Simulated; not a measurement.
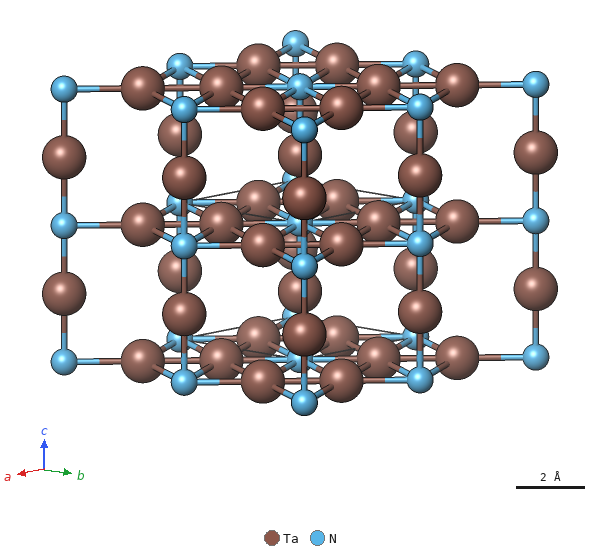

*The structure (ball-and-stick view of the cell of the calculation, repeated 2 × 2 × 2, seen at an oblique angle).*

Near neighbours in the crystal (not all of them lie inside the picture): Ta has 2 N at 2.14 Å; Ta has 3 N at 2.35 Å and 3 Ta at 2.35 Å; N has 8 Ta at 2.14 to 2.35 Å.

## Single-point calculation, with input and output: Ta$_{3}$N

The run: single-point calculation of Ta$_{3}$N (P6/mmm, 4 atoms in the cell). Method and program: DFT r2SCAN, scalar-relativistic, plane waves, PAW, spin-polarised.

The structure was made by swapping elements on the sites of another compound; it need not be a known phase. It belongs to a series of runs on one base structure; here: Li3N type (P6/mmm, No. 191).

What the program printed
```
Engine: dft, x86_64-unknown-linux-gnu
Pseudopotentials: kind: paw
Pseudopotential: Ta, paw, valence charge 13, recommended cutoff 500 eV (meta_gga), Ta.paw
Pseudopotential: N, paw, valence charge 5, recommended cutoff 500 eV (meta_gga), N.paw
Functional definition: r2SCAN
  parameter k0 = 0.174
  parameter k1 = 0.065
  parameter a1 = 4.9479
  exchange = r2scan_x(k0 = k0, k1 = k1, a1 = a1)
  correlation = r2scan_c
Crystal: 4 atoms, lattice volume = 61.355 Å³
Basis set: ecut = 500 eV, 1545 PW (Γ), exchange–correlation on 120×120×128 points (64 copies of the dense FFT grid, shifted against one another)
Bands: 29, of which v1, the nominal top of the filled ones, is band 22 counted from 1 (21 counted from 0)
Symmetry: 24 space group operations
Space group: P6/mmm (ITA 191), of the structure as read, at distance tolerance 3.9e-5 Å
Magnetic group: BNS 191.233 (UNI 1463), of the structure as read, at distance tolerance 3.9e-5 Å
k-points: 21 of 144
Non-local potential: Ta, projectors of the file, l = 0: 3, l = 1: 2, l = 2: 2, l = 3: 1
Non-local potential: N, projectors of the file, l = 0: 2, l = 1: 2, l = 2: 1
PAW form: soft (Blöchl's): semilocal exchange-correlation on the pseudo side does not see the compensation charge
PAW frozen core: Ta, regenerated for the run's functional (the file was generated under x = pbe(κ = 0.804, μ = 0.2195149727645171), c = pbe(β = 0.06672455060314922))
PAW frozen core: N, regenerated for the run's functional (the file was generated under x = pbe(κ = 0.804, μ = 0.2195149727645171), c = pbe(β = 0.06672455060314922))
PAW one-centre angular grid: Ta, 590 points (default); XC on 160 Gauss nodes
PAW one-centre angular grid: N, 302 points (default); XC on 160 Gauss nodes
Initial density: superposition of atomic densities (chi_scale 0.1, normalization cell, long waves kept (reshape's long-wave potential 0.01 eV rms))
Starting moments: Σ|m| = 3 μB on 3 of 4 sites
Initial wavefunctions: pseudopotential atomic-orbital guess
Functional: x = r2scan, c = r2scan; τ floored in thin density (d = 2e-4 eV/Å³)
SCF iter   1: F=-30205.436948 eV  HF=-30213.948810 eV  |F-HF|=8.51e0  |Δ(HF+E_count)|=         —  Δρ=5.65e-2 (↑5.48e-2 ↓5.65e-2)  dr2=1.08e1  dr2_τ=1.94e-1  dr2_m=6.72e-1  M=1.102 μB ∫|m|=1.102 μB  β_m=0.30  ethr=3.10e-3  ⟨swp⟩=5.9  Hψ=5433  notcnv=0
preconditioner: auto → Kerker (q_TF=auto, 2.581 Å⁻¹)  [metal: Δε(μ)=0.080 eV  Ē_g=7.623 eV  σ=0.100 eV  W_gap=0.40  n_scr=20 (ndim 8)  ℏωp=21.2 eV  f_vac=0.000  D(μ)=3.42/eV (n_scr^D=28)]
spin=Collinear: Kerker preconditioning applied to the charge; magnetization (m = ρ↑ − ρ↓) channel mixes plain (no charge-response kernel on spin).
SCF iter   2: F=-30211.231759 eV  HF=-30212.890410 eV  |F-HF|=1.66e0  |Δ(HF+E_count)|=    1.06e0  Δρ=3.46e-2 (↑3.35e-2 ↓3.46e-2)  dr2=2.75e0  dr2_τ=3.70e-2  dr2_m=3.62e-1  M=0.935 μB ∫|m|=0.935 μB  β_m=0.30  ethr=3.10e-3  ⟨swp⟩=2.6  Hψ=2265  notcnv=0  defer=74  κ⁻¹=1.0e0(r=1)
SCF iter   3: F=-30213.073315 eV  HF=-30212.869179 eV  |F-HF|=2.04e-1  |Δ(HF+E_count)|=   2.12e-2  Δρ=2.09e-2 (↑2.09e-2 ↓2.06e-2)  dr2=6.38e-2  dr2_τ=3.19e-2  dr2_m=2.15e-1  M=0.729 μB ∫|m|=0.731 μB  β_m=0.30  ethr=3.10e-3  ⟨swp⟩=2.7  Hψ=1988  notcnv=0  defer=74  κ⁻¹=1.1e-2(r=2)
SCF iter   4: F=-30213.090780 eV  HF=-30212.996850 eV  |F-HF|=9.39e-2  |Δ(HF+E_count)|=   1.28e-1  Δρ=1.58e-2 (↑1.58e-2 ↓1.58e-2)  dr2=5.18e-2  dr2_τ=2.57e-3  dr2_m=1.23e-1  M=0.618 μB ∫|m|=0.622 μB  β_m=0.30  ethr=1.45e-4  ⟨swp⟩=2.0  Hψ=1828  notcnv=0  defer=63  κ⁻¹=7.3e-4(r=3)
SCF iter   5: F=-30213.075347 eV  HF=-30213.067846 eV  |F-HF|=7.50e-3  |Δ(HF+E_count)|=   7.10e-2  Δρ=1.20e-2 (↑1.20e-2 ↓1.16e-2)  dr2=5.10e-2  dr2_τ=1.68e-3  dr2_m=7.31e-2  M=0.507 μB ∫|m|=0.515 μB  β_m=0.30  ethr=1.18e-4  ⟨swp⟩=2.0  Hψ=2383  notcnv=0  defer=63  κ⁻¹=3.2e-5(r=4)
SCF iter   6: F=-30213.119082 eV  HF=-30213.086232 eV  |F-HF|=3.29e-2  |Δ(HF+E_count)|=   1.84e-2  Δρ=8.98e-3 (↑8.98e-3 ↓8.96e-3)  dr2=1.95e-3  dr2_τ=1.05e-3  dr2_m=4.48e-2  M=0.416 μB ∫|m|=0.425 μB  β_m=0.30  ethr=1.16e-4  ⟨swp⟩=1.9  Hψ=1436  notcnv=0  defer=63  κ⁻¹=1.0e-5(r=5)
SCF iter   7: F=-30213.122202 eV  HF=-30213.103600 eV  |F-HF|=1.86e-2  |Δ(HF+E_count)|=   1.74e-2  Δρ=7.25e-3 (↑7.25e-3 ↓7.00e-3)  dr2=4.99e-3  dr2_τ=3.77e-4  dr2_m=2.80e-2  M=0.340 μB ∫|m|=0.351 μB  β_m=0.49  ethr=4.43e-6  ⟨swp⟩=2.0  Hψ=1735  notcnv=0  defer=63
Mixer restart at iter 7: flushing history
spin-set hold released at iteration 7 (site moments contracting): the magnetisation degrees of freedom join the quasi-Newton model from the next iteration; the mixer history was flushed
SCF iter   8: F=-30213.130984 eV  HF=-30213.121365 eV  |F-HF|=9.62e-3  |Δ(HF+E_count)|=   1.78e-2  Δρ=4.83e-3 (↑4.83e-3 ↓4.66e-3)  dr2=1.59e-3  dr2_τ=2.88e-4  dr2_m=1.24e-2  M=0.242 μB ∫|m|=0.256 μB  β_m=0.53  ethr=4.43e-6  ⟨swp⟩=2.0  Hψ=1675  notcnv=0  defer=63  κ⁻¹=1.0e0(r=1)
SCF iter   9: F=-30213.138388 eV  HF=-30213.136587 eV  |F-HF|=1.80e-3  |Δ(HF+E_count)|=   1.52e-2  Δρ=1.26e-3 (↑1.18e-3 ↓1.26e-3)  dr2=4.19e-4  dr2_τ=1.28e-5  dr2_m=7.35e-4  M=0.092 μB ∫|m|=0.111 μB  β_m=1.20  ethr=3.61e-6  ⟨swp⟩=2.0  Hψ=2214  notcnv=0  defer=63  κ⁻¹=2.8e-2(r=2)
SCF iter  10: F=-30213.139945 eV  HF=-30213.139454 eV  |F-HF|=4.91e-4  |Δ(HF+E_count)|=   2.87e-3  Δρ=6.49e-4 (↑6.09e-4 ↓6.49e-4)  dr2=1.92e-4  dr2_τ=2.78e-5  dr2_m=1.77e-4  M=0.041 μB ∫|m|=0.056 μB  β_m=0.30  ethr=9.53e-7  ⟨swp⟩=2.8  Hψ=2406  notcnv=0  defer=62  κ⁻¹=1.4e-2(r=3)
SCF iter  11: F=-30213.140321 eV  HF=-30213.140182 eV  |F-HF|=1.39e-4  |Δ(HF+E_count)|=   7.28e-4  Δρ=2.50e-4 (↑2.08e-4 ↓2.50e-4)  dr2=5.91e-5  dr2_τ=7.20e-7  dr2_m=1.59e-5  M=0.003 μB ∫|m|=0.021 μB  β_m=0.59  ethr=4.36e-7  ⟨swp⟩=2.8  Hψ=2413  notcnv=0  defer=65  κ⁻¹=1.3e-3(r=4)
SCF iter  12: F=-30213.140351 eV  HF=-30213.140316 eV  |F-HF|=3.42e-5  |Δ(HF+E_count)|=   1.34e-4  Δρ=1.54e-4 (↑1.37e-4 ↓1.54e-4)  dr2=2.50e-5  dr2_τ=2.59e-7  dr2_m=7.20e-6  M=-0.002 μB ∫|m|=0.012 μB  β_m=1.20  ethr=1.34e-7  ⟨swp⟩=2.0  Hψ=1993  notcnv=0  defer=65  κ⁻¹=5.3e-4(r=5)
SCF iter  13: F=-30213.140372 eV  HF=-30213.140365 eV  |F-HF|=7.07e-6  |Δ(HF+E_count)|=   4.87e-5  Δρ=4.98e-5 (↑4.98e-5 ↓4.70e-5)  dr2=3.66e-6  dr2_τ=1.24e-7  dr2_m=8.04e-7  M=-0.002 μB ∫|m|=0.003 μB  β_m=0.81  ethr=5.68e-8  ⟨swp⟩=2.1  Hψ=2074  notcnv=0  defer=65  κ⁻¹=7.8e-5(r=6)
SCF iter  14: F=-30213.140374 eV  HF=-30213.140367 eV  |F-HF|=7.60e-6  |Δ(HF+E_count)|=   1.79e-6  Δρ=2.45e-5 (↑2.39e-5 ↓2.45e-5)  dr2=9.02e-7  dr2_τ=9.23e-9  dr2_m=1.19e-7  M=-0.001 μB ∫|m|=0.002 μB  β_m=1.20  ethr=8.32e-9  ⟨swp⟩=2.1  Hψ=1978  notcnv=0  defer=65  κ⁻¹=1.6e-5(r=7)
SCF iter  15: F=-30213.140375 eV  HF=-30213.140373 eV  |F-HF|=2.03e-6  |Δ(HF+E_count)|=   6.38e-6  Δρ=1.43e-5 (↑1.43e-5 ↓1.31e-5)  dr2=2.64e-7  dr2_τ=7.18e-9  dr2_m=3.73e-8  M=-0.000 μB ∫|m|=0.001 μB  β_m=0.82  ethr=2.05e-9  ⟨swp⟩=2.0  Hψ=1956  notcnv=0  defer=65  κ⁻¹=3.6e-6(r=8)
iter 16 did not close the SCF: its close was put off for a magnetic moment that had not settled (scf_convergence_deferred on its scf_iter line)
SCF iter  16: F=-30213.140376 eV  HF=-30213.140375 eV  |F-HF|=1.42e-7  |Δ(HF+E_count)|=   2.12e-6  Δρ=6.48e-6 (↑6.48e-6 ↓5.61e-6)  dr2=6.45e-8  dr2_τ=6.89e-10  dr2_m=6.45e-9  M=0.000 μB ∫|m|=0.000 μB  β_m=1.20  ethr=2.27e-10  ⟨swp⟩=11.7  Hψ=5783  notcnv=0  κ⁻¹=1.3e-6(r=8)
iter 17 did not close the SCF: its close was put off for a magnetic moment that had not settled (scf_convergence_deferred on its scf_iter line)
SCF iter  17: F=-30213.140376 eV  HF=-30213.140375 eV  |F-HF|=9.22e-8  |Δ(HF+E_count)|=   6.38e-8  Δρ=2.96e-6 (↑2.84e-6 ↓2.96e-6)  dr2=1.18e-8  dr2_τ=3.32e-10  dr2_m=1.16e-9  M=0.000 μB ∫|m|=0.000 μB  β_m=0.30  ethr=1.47e-10  ⟨swp⟩=2.4  Hψ=4293  notcnv=0  κ⁻¹=4.1e-6(r=8)
iter 18 did not close the SCF: its close was put off for a magnetic moment that had not settled (scf_convergence_deferred on its scf_iter line)
SCF iter  18: F=-30213.140376 eV  HF=-30213.140375 eV  |F-HF|=5.85e-8  |Δ(HF+E_count)|=   3.84e-8  Δρ=2.01e-6 (↑1.87e-6 ↓2.01e-6)  dr2=2.37e-9  dr2_τ=6.83e-11  dr2_m=1.17e-9  M=0.000 μB ∫|m|=0.000 μB  β_m=0.30  ethr=2.68e-11  ⟨swp⟩=2.0  Hψ=4175  notcnv=0  κ⁻¹=2.1e-6(r=8)
iter 19 did not close the SCF: its close was put off for a magnetic moment that had not settled (scf_convergence_deferred on its scf_iter line)
SCF iter  19: F=-30213.140376 eV  HF=-30213.140376 eV  |F-HF|=1.16e-8  |Δ(HF+E_count)|=   5.04e-8  Δρ=1.20e-6 (↑1.20e-6 ↓1.04e-6)  dr2=4.50e-10  dr2_τ=3.00e-11  dr2_m=4.97e-10  M=0.000 μB ∫|m|=0.000 μB  β_m=0.30  ethr=5.39e-12  ⟨swp⟩=1.6  Hψ=3517  notcnv=0  κ⁻¹=1.5e-5(r=8)
iter 20 did not close the SCF: its close was put off for a magnetic moment that had not settled (scf_convergence_deferred on its scf_iter line)
SCF iter  20: F=-30213.140376 eV  HF=-30213.140376 eV  |F-HF|=1.43e-9  |Δ(HF+E_count)|=   1.14e-8  Δρ=6.83e-7 (↑6.83e-7 ↓6.49e-7)  dr2=6.56e-11  dr2_τ=8.29e-12  dr2_m=2.19e-10  M=0.000 μB ∫|m|=0.000 μB  β_m=0.32  ethr=1.02e-12  ⟨swp⟩=1.0  Hψ=3640  notcnv=0  κ⁻¹=2.6e-6(r=8)
SCF iter  21: F=-30213.140376 eV  HF=-30213.140376 eV  |F-HF|=1.56e-10  |Δ(HF+E_count)|=   1.64e-9  Δρ=2.80e-7 (↑2.74e-7 ↓2.80e-7)  dr2=9.41e-12  dr2_τ=7.02e-13  dr2_m=3.88e-11  M=0.000 μB ∫|m|=0.000 μB  ethr=1.00e-12  ⟨swp⟩=1.0  Hψ=3402  notcnv=0
WARN: the starting moments were not kept: the SCF closed with an absolute magnetisation of 1.5e-5 μB, where they sum to 3 μB in size (3 sites). That is at most 0.1 of that sum. Measured as dr2_m measures the in/out step, that magnetisation stands 1.8e-11 eV from none, at or under the dr2_threshold of 1.0e-7 eV: it is no larger than a step whose dr2_m would equal this threshold. The system may hold no moment; this SCF shows only that its start led to no more than that. To try another start: raise the starting moments (crystal.atoms[].spin, magnetization.per_species, magnetization.initial_magnetization, or on a non-collinear deck that types none of these the spinor_matrix: blocks that start its atoms; where the total moment is fixed, keep their sum and leave initial_magnetization as it is; typed ones take the place of any that the run laid by itself, positive ones on a crystal's lanthanoids without a Hubbard term where scf.initial_density.shell_occupations: [] is typed) or, if the notice of its spin-set hold's release reads "site moments contracting" or "site moments show no strong build", lengthen the hold (scf.mixing.spin_hold: { on: { confirm: 4 } }). Each may lead to a state that holds a moment. A second SCF, from the converged charge density, with the starting moments and any scf.initial_density.shell_occupations laid on it anew, would have followed, and was not run: the deck does not ask for one (magnetization.retry_lost_moments is false, the default). To let it run, set magnetization.retry_lost_moments: true and run the deck again, where that key's refused combinations let it; where memory then withholds it, that run's warning says so.
SCF 1 converged in 21 iterations: F = -30213.140376 eV  dr2 = 9.41e-12
  greatest PAW one-centre occupation: 0.998 electrons in one spin orbital (limit 2), on the Ta atom at site 2 (counted from 0), in its partial waves of l = 0
```

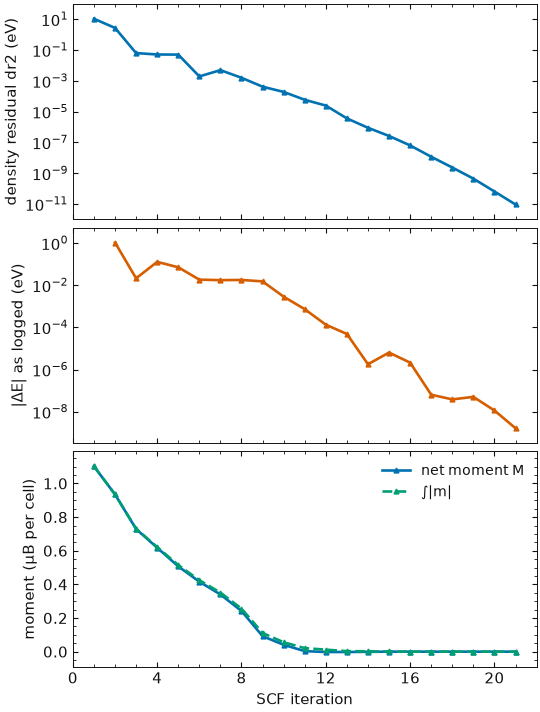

*Convergence of the self-consistent field: density residual dr2, size of the energy change and magnetic moment against the SCF iteration.*

The residual comes down, with one marked jump up, by a factor of about 2.5, at step 7. The net moment goes from 1.1 to 0.0 μB per cell, and ∫|m| falls to zero.

```
this state was not tested for a lower state beside it, because the mixer in use, unlike msr1, does not test its closes by its own steps (another_mixer; see scf.mixing.algorithm and scf.lower_state_search)
SCF converged after 21 iterations
Magnetization: 0.0000 μB (22.0000 up, 22.0000 down)
Absolute magnetization: 0.0000 μB (∫|ρ↑−ρ↓|, with the PAW one-centre terms)
Spin contamination: 0.0000 ħ² per cell (⟨S²⟩ above its minimum at these occupations)
Per-site moments (μB) at R_I (Å): [(-2.003887359265193e-6, 0.8846624060587499), (2.045856896179897e-6, 0.9679020339278248), (2.0458568962199877e-6, 0.9679020339278248), (9.02483061508944e-8, 0.8846624060587499)]
Free energy (F): -30213.140376 eV
Harris-Foulkes:  -30213.140376 eV  (|F-HF|=1.56e-10)
Internal energy: -30213.128578 eV  (E = F + TS)
E sigma→0 (E₀):  -30213.134477 eV
Entropy (-TS):   -0.011797 eV (-2.949 meV/atom)
Fermi energy:    18.206713 eV
--- Per-component energies (eV) ---
  E_band       = -367.225635
  E_kinetic    = 1248.038457
  E_local      = -2259.918463  (includes V_loc(G=0)·N_el)
  E_nonlocal   = 95.851462
  E_hartree    = 824.783534
  E_xc         = -675.083235
  E_vxc        = -754.498390  (∫ρ·V_xc dr)
  E_paw        = -25401.427106  (= ΣΔE_a)
  E_vpaw       = -385.477532  (= ΣTr[D̂ρ^β])
  E_aug_tail   = 0.000278  (compensation charges beyond the density's cutoff)
  E_vtau       = 39.211527  (kinetic-family band-sum trace: ∫τ·v_τ [+ j·A + Jᵃ·Aᵃ] dr)
  E_ewald      = -4043.075099
  E_core_change = -2.298405  (= ΣΔE_core)
  E_smearing   = -0.011797  (= −TS)
  E_closure    = 0.000000  (closes the sum)
  Σ components = -30213.140376   (vs F -30213.140376, Δ=0.00e0)
--- Forces (eV/Å), atoms counted from 1 ---
  atom   1  Ta     0.00000000    -0.00000000     0.00000000
  atom   2  Ta    -0.00000000     0.00000000     0.00000000
  atom   3  Ta    -0.00000000    -0.00000000    -0.00000000
  atom   4  N     -0.00000000     0.00000000     0.00000000
  max |Σ_I F_I| component: 1.30e-16 eV/Å
--- Stress (GPa, compression-positive) ---
       30.575402       0.000000      -0.000000
        0.000000      30.575402       0.000000
       -0.000000       0.000000      -6.785326
  P = ⅓ Tr σ = 18.1218 GPa (181.218 kbar)
--- Band table (eV; the first three rows and the last of 42) ---
  k-point 0 ↑: bands = ["-52.4616", "-51.5085", "-50.7362", "-18.7990", "-18.7990", "-18.3830", "-18.2785", "-18.2785", "-17.3648", "-16.5817", "-16.1445", "-16.1445", "-0.1683", "11.2666", "11.2666", "11.7449", "13.4764", "16.6283", "16.6283", "17.0400", "17.0400", "17.5525", "17.5525", "17.6724", "19.7990", "19.7990", "20.4572", "22.1751", "23.1812"]
  k-point 1 ↑: bands = ["-52.4611", "-51.5090", "-50.7361", "-18.7983", "-18.7983", "-18.3655", "-18.2730", "-18.2730", "-17.4144", "-16.5853", "-16.1507", "-16.1507", "0.2248", "10.9729", "10.9729", "11.4875", "12.8918", "15.4655", "15.4655", "17.8398", "18.1188", "18.1188", "19.0332", "19.0332", "19.4131", "20.0690", "20.0690", "21.2120", "22.9838"]
  k-point 2 ↑: bands = ["-52.4605", "-51.5095", "-50.7361", "-18.7976", "-18.7976", "-18.3459", "-18.2675", "-18.2675", "-17.4659", "-16.5889", "-16.1569", "-16.1569", "0.6745", "10.2970", "10.7242", "10.7242", "14.0822", "14.9196", "14.9196", "16.8662", "18.0373", "19.4523", "19.4523", "20.4326", "20.4326", "20.5473", "20.5473", "20.9396", "20.9396"]
  k-point 20 ↓: bands = ["-52.4598", "-51.1344", "-51.1344", "-19.3051", "-18.3110", "-18.3110", "-18.2395", "-17.4903", "-17.4903", "-17.0084", "-17.0084", "-15.6331", "1.1834", "9.7486", "11.3015", "11.3015", "15.5466", "15.8642", "15.8642", "15.9518", "16.5589", "16.5589", "18.1516", "18.1516", "18.6093", "18.6093", "22.2057", "22.7564", "22.7564"]
--- Löwdin populations: 4 sites ---
  site symbol       q [e]    m [muB]
     0     Ta     12.4987    -0.0000
     1     Ta     12.8119     0.0000
     2     Ta     12.8119     0.0000
     3      N      5.6097     0.0000
  spilling = 0.006089 (of n_electrons = 44.000000)
```

File populations.tsv
```
# site	symbol	l	j	q_up	q_dn
# orbitals = lowdin
# n_electrons = 44.000000
# spilling = 0.006089
0	Ta	0_5S	-	0.984465	0.984465
0	Ta	0_6S	-	0.344187	0.344188
0	Ta	1_5P	-	2.995101	2.995101
0	Ta	2_5D	-	1.925584	1.925590
1	Ta	0_5S	-	0.952253	0.952253
1	Ta	0_6S	-	0.345834	0.345833
1	Ta	1_5P	-	2.966081	2.966081
1	Ta	2_5D	-	2.141767	2.141764
2	Ta	0_5S	-	0.952253	0.952253
2	Ta	0_6S	-	0.345834	0.345833
2	Ta	1_5P	-	2.966081	2.966081
2	Ta	2_5D	-	2.141767	2.141764
3	N	0_2S	-	0.780985	0.780985
3	N	1_2P	-	2.023846	2.023846
```

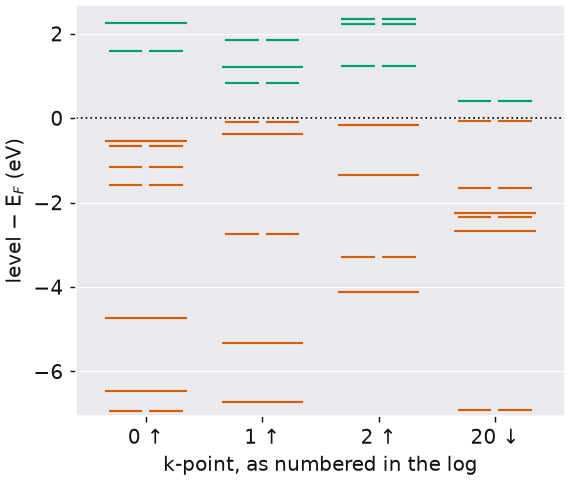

*Kohn–Sham levels near the Fermi level (dotted) at the few k-points that the log prints; levels within 0.02 eV of each other stand side by side.*

The system is metallic on the full mesh.

This output came from the following input.

Input file
```yaml
crystal:
  lattice:
    - [4.0641345442, 0.0, 0.0]
    - [-2.0320672721, 3.5196437598, 0.0]
    - [0.0, 0.0, 4.2892722718]
  atoms:
    - { symbol: Ta, position: [0.0, 0.0, 0.5], spin: 1.0 }
    - { symbol: Ta, position: [0.3333333333, 0.6666666667, 0.0], spin: 1.0 }
    - { symbol: Ta, position: [0.6666666667, 0.3333333333, 0.0], spin: 1.0 }
    - { symbol: "N", position: [0.0, 0.0, 0.0] }
basis:
  ecutwfc: 500
kpoints:
  mp_grid: { grid: [6, 6, 4] }
hamiltonian:
  xc: r2scan
scf:
  occupations: { method: gaussian, width: 0.1 }
  lower_state_search: "off"
output:
  forces: true
  stress: true
  eigenvalues: true
  populations: true
magnetization:
  spin_polarized: true
```

Launched with:
```bash
dft run input.yaml --threads 1 --pin off --max-ram 2560MiB --backend cpu --events-out ev --progress --plain --runs-dir out
```

Results in brief

| quantity | value |
| --- | --- |
| outcome | converged |
| space group (tolerance 0.01 Å) | P6/mmm (191) |
| electrons treated | 44 |
| free energy | −30213.1404 eV |
| Fermi energy | 18.207 eV |
| gap on the k-point mesh | none (metallic) |
| net moment of the cell | 0.00 μB |
| integrated absolute moment | 0.00 μB |
| pressure | 18.12 GPa |
| largest force (length of the vector) | under 0.001 eV/Å |
| hardware | 1 thread of Intel Xeon (Sapphire Rapids), 192 GiB of memory available, shared host |
| wall time | 25 s |
| peak memory | 0.54 GiB |

The electronic state found may not be the lowest one. The program warns: some starting moments were not kept; the state was not tested for a lower one. Spin–orbit coupling is left out, which matters for Ta.
